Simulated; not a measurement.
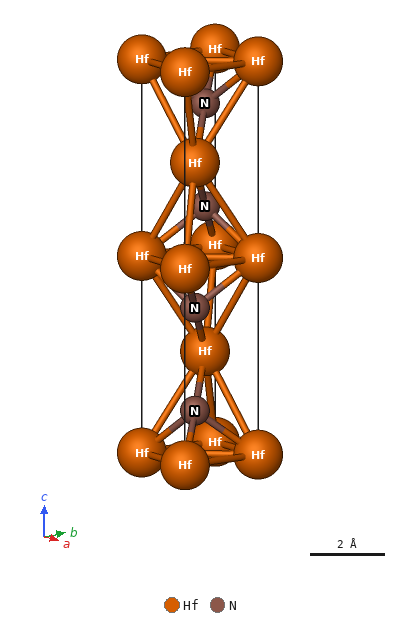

Fig. 1: The structure (ball-and-stick view of the cell of the calculation, seen slightly off an axis).

**Run report: HfN, single-point calculation**

- system: HfN (P6₃/mmc, 8 atoms in the cell)
- method: DFT, PBE, plane waves, PAW, no spin polarisation

The structure was built on a prototype by a generator; it need not be a known phase. Some settings of this run were made unusual or wrong on purpose.

Input file:
```yaml
crystal:
  lattice:
    - [3.1852628238, 0.0, 0.0]
    - [-1.5926314119, 2.7585185232, 0.0]
    - [0.0, 0.0, 10.7271188354]
  atoms:
    - { symbol: Hf, position: [0.0, 0.0, 0.0] }
    - { symbol: "N", position: [0.6666666667, 0.3333333333, 0.1190590726] }
    - { symbol: Hf, position: [0.3333333333, 0.6666666667, 0.25] }
    - { symbol: "N", position: [0.6666666667, 0.3333333333, 0.3809409274] }
    - { symbol: Hf, position: [0.0, 0.0, 0.5] }
    - { symbol: "N", position: [0.3333333333, 0.6666666667, 0.6190590726] }
    - { symbol: Hf, position: [0.6666666667, 0.3333333333, 0.75] }
    - { symbol: "N", position: [0.3333333333, 0.6666666667, 0.8809409274] }
basis:
  ecutwfc: 420
kpoints:
  mp_grid: { grid: [1, 1, 1] }
hamiltonian:
  xc: pbe
scf:
  occupations: { method: gaussian, width: 0.1 }
  max_iter: 75
output:
  forces: true
  eigenvalues: true
  stress: true
```

Run on 1 thread of Arm Neoverse V1, 24 GiB of memory available, shared host.

Launch command:
```bash
dft run input.yaml --threads 1 --pin off --max-ram 2560MiB --backend cpu --events-out ev --progress --plain --runs-dir out
```

The program's output:
```
Engine: dft, aarch64-unknown-linux-gnu
Pseudopotentials: kind: paw
Pseudopotential: Hf, paw, valence charge 26, recommended cutoff 420 eV (normal), Hf.paw
Pseudopotential: N, paw, valence charge 5, recommended cutoff 420 eV (normal), N.paw
Functional definition: PBE
  parameter kappa = 0.804
  parameter beta = 0.06672455060314922
  exchange = pbe_x(kappa = kappa, mu = beta*pi^2/3)
  correlation = pbe_c(beta = beta)
Crystal: 8 atoms, lattice volume = 94.255 Å³
Basis set: ecut = 420 eV, 1835 PW (Γ), exchange–correlation on 48×48×144 points (8 copies of the dense FFT grid, shifted against one another)
Bands: 75, of which v1, the nominal top of the filled ones, is band 62 counted from 1 (61 counted from 0)
Symmetry: 24 space group operations
Space group: P63/mmc (ITA 194), of the structure as read, at distance tolerance 4.6e-5 Å
k-points: 1
Non-local potential: Hf, projectors of the file, l = 0: 3, l = 1: 2, l = 2: 2, l = 3: 3
Non-local potential: N, projectors of the file, l = 0: 2, l = 1: 2, l = 2: 1
PAW form: soft (Blöchl's): semilocal exchange-correlation on the pseudo side does not see the compensation charge
PAW one-centre angular grid: Hf, 590 points (default); XC on 64 Gauss nodes
PAW one-centre angular grid: N, 110 points (default); XC on 64 Gauss nodes
Initial density: superposition of atomic densities (neutral atoms: chi_scale 0, normalization atom), corrected by the library's trained network
Initial wavefunctions: pseudopotential atomic-orbital guess
Functional: x = pbe(κ = 0.804, μ = 0.2195149727645171), c = pbe(β = 0.06672455060314922)
SCF iter   1: F=—  HF=-64417.666621 eV  |F-HF|=—  |Δ(HF+E_count)|=         —  Δρ=6.17e-2  dr2=3.35e0  ethr=1.77e-3  ⟨swp⟩=6.0  Hψ=249  notcnv=0
preconditioner: auto → Resta (q_TF=auto, 2.856 Å⁻¹)  ε∞=7.1  [insulator: Δε(μ)=0.829 eV  Ē_g=16.720 eV  σ=0.100 eV  W_gap=0.51  n_scr=38 (ndim 8)  ℏωp=41.2 eV  f_vac=0.000  D(μ)=24.15/eV (n_scr^D=496)  ε∞_Penn≈7.1]
SCF iter   2: F=—  HF=-64417.181454 eV  |F-HF|=—  |Δ(HF+E_count)|=   4.85e-1  Δρ=3.72e-2  dr2=1.26e0  ethr=1.77e-3  ⟨swp⟩=2.0  Hψ=91  notcnv=0  defer=7
SCF iter   3: F=—  HF=-64417.072883 eV  |F-HF|=—  |Δ(HF+E_count)|=   1.09e-1  Δρ=7.75e-3  dr2=6.18e-2  ethr=1.02e-3  ⟨swp⟩=2.0  Hψ=108  notcnv=0  defer=7
SCF iter   4: F=—  HF=-64417.043362 eV  |F-HF|=—  |Δ(HF+E_count)|=   2.95e-2  Δρ=4.31e-3  dr2=1.61e-2  ethr=4.98e-5  ⟨swp⟩=2.0  Hψ=156  notcnv=0  defer=6
SCF iter   5: F=—  HF=-64417.047530 eV  |F-HF|=—  |Δ(HF+E_count)|=   4.17e-3  Δρ=1.91e-3  dr2=2.67e-3  ethr=1.30e-5  ⟨swp⟩=2.0  Hψ=117  notcnv=0  defer=6
SCF iter   6: F=—  HF=-64417.048562 eV  |F-HF|=—  |Δ(HF+E_count)|=   1.03e-3  Δρ=7.62e-4  dr2=5.62e-4  ethr=2.15e-6  ⟨swp⟩=2.0  Hψ=130  notcnv=0  defer=6
SCF iter   7: F=—  HF=-64417.048609 eV  |F-HF|=—  |Δ(HF+E_count)|=   4.70e-5  Δρ=1.70e-4  dr2=2.82e-5  ethr=4.53e-7  ⟨swp⟩=2.0  Hψ=117  notcnv=0  defer=6
SCF iter   8: F=—  HF=-64417.048811 eV  |F-HF|=—  |Δ(HF+E_count)|=   2.02e-4  Δρ=1.23e-4  dr2=1.19e-5  ethr=2.27e-8  ⟨swp⟩=2.0  Hψ=133  notcnv=0  defer=6
SCF iter   9: F=—  HF=-64417.048805 eV  |F-HF|=—  |Δ(HF+E_count)|=   5.51e-6  Δρ=4.99e-5  dr2=1.60e-6  ethr=9.61e-9  ⟨swp⟩=2.0  Hψ=131  notcnv=0  defer=6
SCF iter  10: F=—  HF=-64417.048805 eV  |F-HF|=—  |Δ(HF+E_count)|=   4.49e-7  Δρ=1.26e-5  dr2=1.39e-7  ethr=1.29e-9  ⟨swp⟩=2.0  Hψ=130  notcnv=0  defer=6
SCF iter  11: F=-64417.048805 eV  HF=-64417.048805 eV  |F-HF|=2.76e-8  |Δ(HF+E_count)|=   5.88e-8  Δρ=7.52e-6  dr2=6.38e-8  ethr=8.06e-11  ⟨swp⟩=13.0  Hψ=363  notcnv=0
SCF 1 converged in 11 iterations: F = -64417.048805 eV  dr2 = 6.38e-8
  greatest PAW one-centre occupation: 1.000 electrons in one spin orbital (limit 2), on the Hf atom at site 2 (counted from 0), in its partial waves of l = 3
```

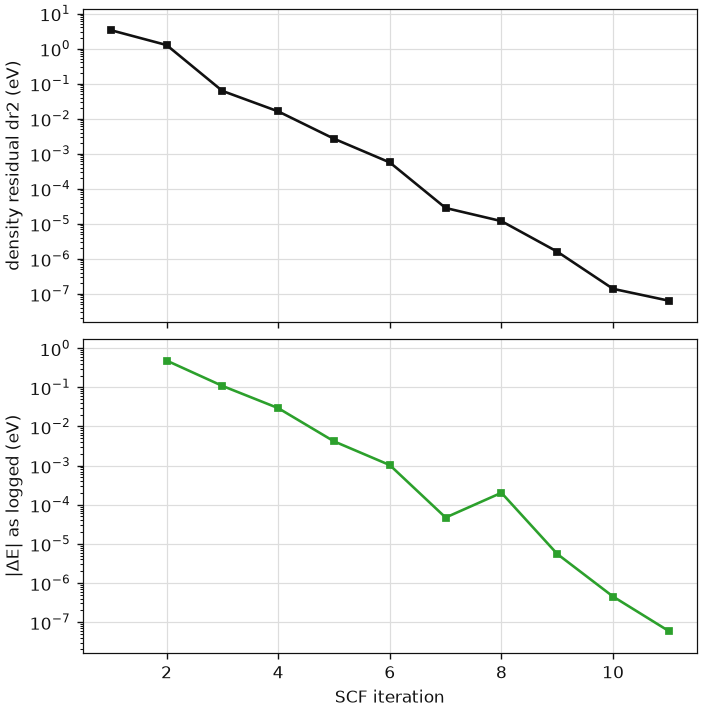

Fig. 2: Convergence of the self-consistent field: density residual dr2 and size of the energy change against the SCF iteration. The residual falls at every step.

```
SCF converged after 11 iterations
Free energy (F): -64417.048805 eV
Harris-Foulkes:  -64417.048805 eV  (|F-HF|=2.76e-8)
Internal energy: -64416.902095 eV  (E = F + TS)
E sigma→0 (E₀):  -64416.975450 eV
Entropy (-TS):   -0.146710 eV (-18.339 meV/atom)
Fermi energy:    23.812105 eV
--- Per-component energies (eV) ---
  E_band       = 732.276936
  E_kinetic    = 2268.500158
  E_local      = -19218.342042  (includes V_loc(G=0)·N_el)
  E_nonlocal   = -4793.900715
  E_hartree    = 9127.830567
  E_xc         = -1452.234587
  E_vxc        = -1386.281331  (∫ρ·V_xc dr)
  E_paw        = -28224.155778  (= ΣΔE_a)
  E_vpaw       = 5606.641450  (= ΣTr[D̂ρ^β])
  E_aug_tail   = 0.000398  (compensation charges beyond the density's cutoff)
  E_ewald      = -22124.600095
  E_smearing   = -0.146710  (= −TS)
  E_closure    = 0.000000  (closes the sum)
  Σ components = -64417.048805   (vs F -64417.048805, Δ=0.00e0)
--- Forces (eV/Å), atoms counted from 1 ---
  atom   1  Hf    -0.00000000    -0.00000000     0.00000000
  atom   2  N     -0.00000000    -0.00000000    -1.14938151
  atom   3  Hf    -0.00000000    -0.00000000     0.00000000
  atom   4  N     -0.00000000     0.00000000     1.14938151
  atom   5  Hf    -0.00000000    -0.00000000    -0.00000000
  atom   6  N      0.00000000    -0.00000000    -1.14938151
  atom   7  Hf     0.00000000     0.00000000     0.00000000
  atom   8  N      0.00000000     0.00000000     1.14938151
  max |Σ_I F_I| component: 4.44e-16 eV/Å
--- Stress (GPa, compression-positive) ---
       45.887696      -0.000000       0.000000
        0.000000      45.887696      -0.000000
        0.000000      -0.000000     -27.483185
  P = ⅓ Tr σ = 21.4307 GPa (214.307 kbar)
--- Band table (eV) ---
  k-point 0: bands = ["-39.0214", "-39.0182", "-38.8323", "-38.8289", "-8.5782", "-8.3030", "-7.9735", "-7.6601", "-7.3903", "-7.3903", "-7.3810", "-7.3810", "-7.2591", "-7.2591", "-7.2496", "-7.2496", "6.2736", "7.3915", "7.5268", "8.8605", "11.0521", "11.0521", "11.0561", "11.0561", "11.0807", "11.0807", "11.1072", "11.1072", "11.1139", "11.1139", "11.1245", "11.1817", "11.1821", "11.1880", "11.1880", "11.2075", "11.2075", "11.2187", "11.2301", "11.2301", "11.2676", "11.2804", "11.2805", "11.2809", "11.2809", "11.2881", "11.2881", "11.3742", "14.9766", "17.4834", "17.4934", "17.9605", "17.9605", "18.3128", "18.3128", "19.5058", "19.5058", "20.1807", "20.1807", "21.2815", "22.7519", "23.8279", "23.8279", "23.8778", "24.2049", "24.3902", "24.3902", "25.0469", "25.9592", "26.2755", "26.2755", "26.3143", "26.3143", "26.4764", "26.4764"]
```

Outcome:

| quantity | value |
| --- | --- |
| outcome | converged |
| space group (tolerance 0.01 Å) | P6₃/mmc (194) |
| electrons treated | 124 |
| free energy | −64417.0488 eV |
| Fermi energy | 23.812 eV |
| gap on the k-point mesh | none (metallic) |
| pressure | 21.43 GPa |
| largest force (length of the vector) | 1.149 eV/Å |
| wall time | 1.1 s |
| peak memory | 0.29 GiB |

What went wrong:

A setting was made wrong on purpose: one k-point for a small cell (`kpoints.mp_grid.grid`). One point cannot sample the zone of a small cell. The program still converged, but the numbers can't be taken as results for the intended system.
